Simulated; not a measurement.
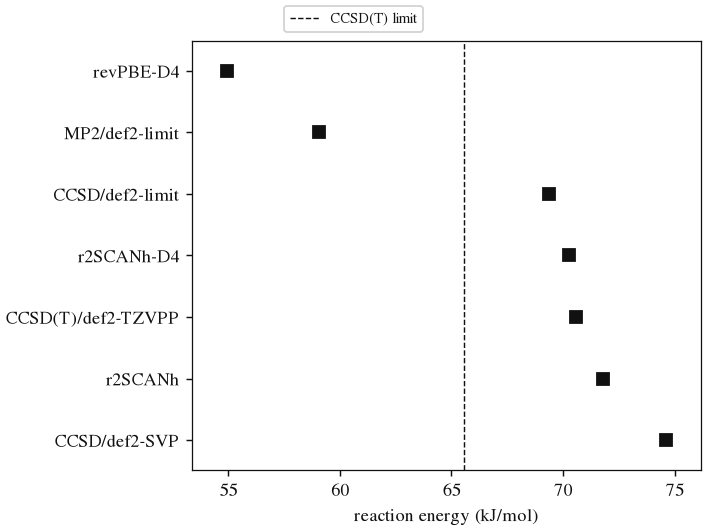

Electronic reaction energy of SiH₃SeF (F[SiH2][SeH]) + H₂Se ([SeH2]) → SiH₄Se₂ ([SeH][SiH2][SeH]) + HF (F) (SMILES in brackets) at several levels (functionals in def2-TZVPP unless a basis is named), isolated molecules at PBE0-D4 triple-zeta geometries, minima by their frequencies, no zero-point or thermal terms. The line is frozen-core CCSD(T) at the basis limit (MP2 extrapolated from triple and quadruple zeta, plus CCSD(T) less MP2 in a smaller set). No dispersion term is added to r2SCANh. The distance of CCSD(T)/def2-TZVPP and CCSD/def2-SVP to the limit includes basis error. The limit lies 5.0 kJ/mol from CCSD(T)/def2-TZVPP, so the line itself is uncertain by a part of that.

Q: What do zero-point energy and temperature add?

A: Zero-point change 3.5 kJ/mol; at 298.15 K and 1 bar the CCSD(T) limit plus thermal terms gives an enthalpy of reaction of 71.0 and a free energy of 75.2 kJ/mol (harmonic PBE0-D4 modes, ideal gas).

Q: Which level comes closest to the line (CCSD(T) limit), and which misses most?

A: Closest CCSD/def2-limit (69.4 kJ/mol), against 65.5 kJ/mol; farthest revPBE-D4 (54.9 kJ/mol).

Note: no scalar relativity up to krypton; outer-core shells are correlated without core-valence functions, which makes the correlated values less sure.
